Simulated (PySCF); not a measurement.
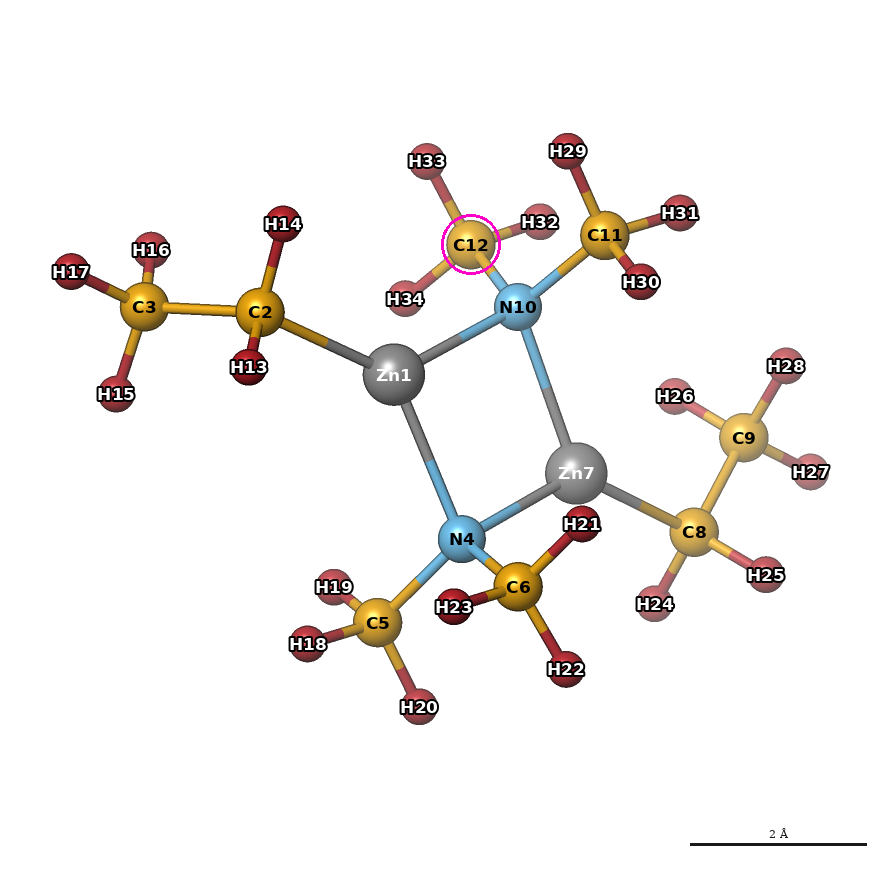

Orthographic view. Atoms fade into the background with distance from the viewer. The computed structure is the end point of a PBE0-D3(BJ)/def2-SVP optimisation. No frequency run is at hand to confirm it as a minimum.

**Name the neighbours of the circled atom.**

The circled atom is C12; it is bonded to N10, H32, H33, H34.

**What is the shortest path along bonds from the circled atom to C3?**

C12–N10–Zn1–C2–C3, 4 bonds; through space the two are 4.63 Å apart.

**Which two atoms are farthest apart in space?**

H17 and H27, 10.28 Å.

**Of Zn1 and N10, which is nearer the viewer?**

Zn1; the bond to N10 points away from the viewer, so it looks shorter than its 2.04 Å.

Time and hardware: the PBE0-D3(BJ)/def2-SVP geometry optimisation behind this took 11 min of wall time on 2 threads of Intel Xeon 6975P-C. Shared host.
